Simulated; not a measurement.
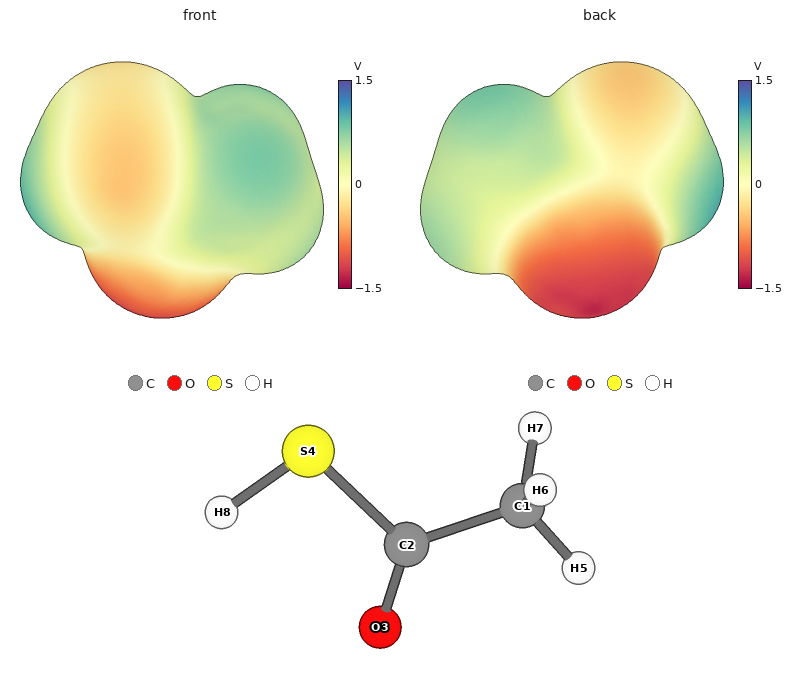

Figure 1: C2H4OS. The electrostatic potential painted on the density surface at 0.001 e/bohr³, seen from the front and from behind; the colour scale runs from red (negative) to blue (positive). The bare structure is drawn below in the same view.

Theory: RKS PBE/def2-SVP.

The calculation's input:

```
crystal:
  periodic: [false, false, false]
  atoms:
    - { symbol: C, position_ang: [0.01888, 1.03415, -0.22163] }
    - { symbol: C, position_ang: [0.34905, -0.3919, 0.07377] }
    - { symbol: O, position_ang: [1.43384, -0.88912, 0.12918] }
    - { symbol: S, position_ang: [-1.12006, -1.37826, 0.35347] }
    - { symbol: H, position_ang: [0.93327, 1.61486, -0.31107] }
    - { symbol: H, position_ang: [-0.60702, 1.44016, 0.57002] }
    - { symbol: H, position_ang: [-0.54282, 1.08775, -1.15231] }
    - { symbol: H, position_ang: [-0.46513, -2.51765, 0.55857] }
basis:
  gaussian: { orbitals: def2-SVP }
hamiltonian:
  xc: pbe
relax:
  f_tol: 0.02
  max_steps: 50
output:
  orbitals: {}
```

Launched as:

```sh
dft run input.yaml --threads 1 --pin off --max-ram 2048MiB --backend cpu --events-out ev --progress --plain --runs-dir out
```

The fields are those of the relaxed geometry.

Describe the electrostatic potential map.

The most negative region (about −1.3 V) lies over O3, the most positive (about +1.0 V) over H8. O3 is a likely acceptor of a hydrogen bond.

Run time: the PBE/def2-SVP relaxation behind this (8 atoms in its input) took 12 s on one thread (processor not recorded). The program was a development build.
